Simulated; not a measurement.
# B₂O₃ glass: pair distribution functions

A B₂O₃ glass at 1.95 g/cm³. The cell comes from a melt at 3000 K, run with Guillot and Sator's pair potential (2007) with the boron terms of Wang and co-workers (2018) and cooled to 300 K at 100 K/ps; the structure is a snapshot at 300 K. g(r) compares the number of pairs at each distance with that of a uniform spread of atoms, here smoothed by 0.09 Å.

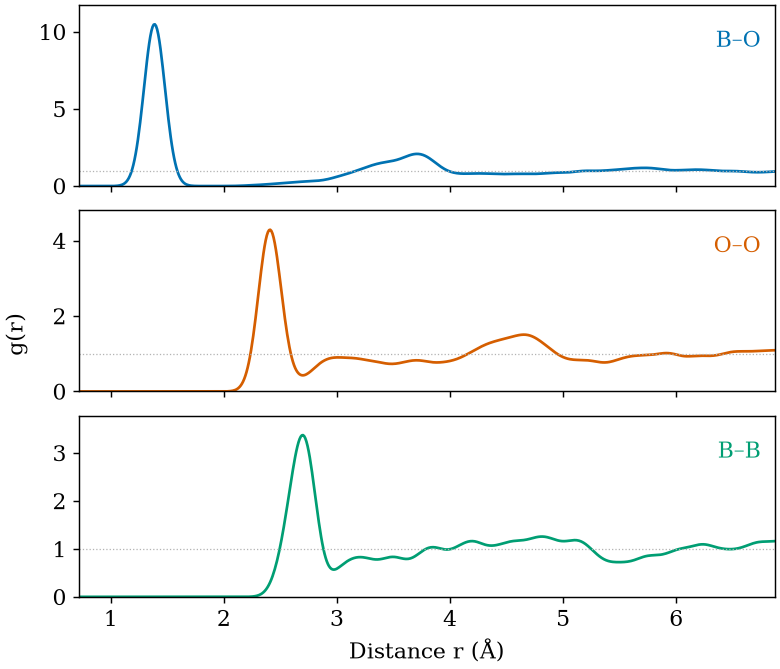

The B–O bonds average 1.40 Å, with a spread of 0.02 Å, and no B–O pair lies between 1.48 and 2.22 Å, so neighbours can be counted without a choice of cutoff: every B atom has three. Real B₂O₃ glass holds many flat rings of three boron atoms (boroxol rings); in this cell there are none. The curves end at 6.9 Å, half the width of the periodic box.

Values given without a source come from calculations.

Measured cost: 26 s on 8 threads of Arm Neoverse V2, shared host (SCF, PBE, B2O3, 220 atoms, k-mesh 1×1×1, cutoff 420 eV).
